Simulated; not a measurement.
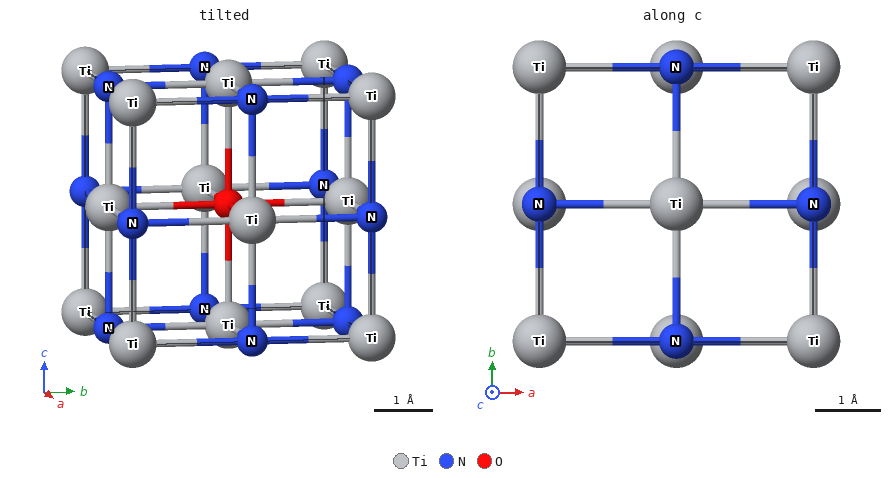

An orthographic ball-and-stick view of the structure, slightly off an axis and along the c axis. The outline marks the conventional unit cell.

Ti4N3O, space group Pm-3m (No. 221), a = 4.255 Å, b = 4.255 Å, c = 4.255 Å, α = 90.00°, β = 90.00°, γ = 90.00°. The model was built from a structure type filled with these elements by a generator (whether the compound takes this form wasn't checked). Earlier steps of the study, as a rule a relaxation of our own, may have changed the cell and positions, so they can lie some per cent off the listed ones. The program was used for an electronic-structure calculation on it.

This one geometry was computed with an electronic-structure code (DFT, plane waves, PAW) at three levels of theory: PBE+U (U_eff = 4.00 eV on Ti d), PBE and r2SCAN.

> Which level gives the highest pressure at this volume, and what does that say about its equilibrium volume?

Highest: PBE+U (U_eff = 4.00 eV on Ti d) (6.1 GPa), which points to the largest equilibrium volume. Lowest, with the smallest volume: r2SCAN (-3.2 GPa). Levels within 0.5 GPa of each other can't be told apart.

> How does the band gap change with the level of theory?

All levels give a metal.

> Collect the results in a table.

| level | cutoff (eV) | k-mesh of the run's cell | gap (eV) | pressure (GPa) |
| --- | --- | --- | --- | --- |
| PBE+U (U_eff = 4.00 eV on Ti d) | 420 | 10×10×10 | metal | 6.1 |
| PBE | 420 | 10×10×10 | metal | 0.0 |
| r2SCAN | 500 | 10×10×10 | metal | -3.2 |

Gaps are taken on the k-mesh, the band path or extra points of each run.

Wall time of the runs with 8 atoms in the input: PBE single point, 30 s; PBE+U single point, 33 s; r2SCAN single point, 40 s. They ran on 4 threads of Intel Xeon Platinum 8259CL (Skylake/Cascade Lake). Launch command: `dft run input.yaml --threads 4 --pin off --max-ram 8192MiB --backend cpu --events-out ev --progress --plain --runs-dir out`. Each time covers all that its run computed. The hosts were shared with other jobs. The program was a development build.
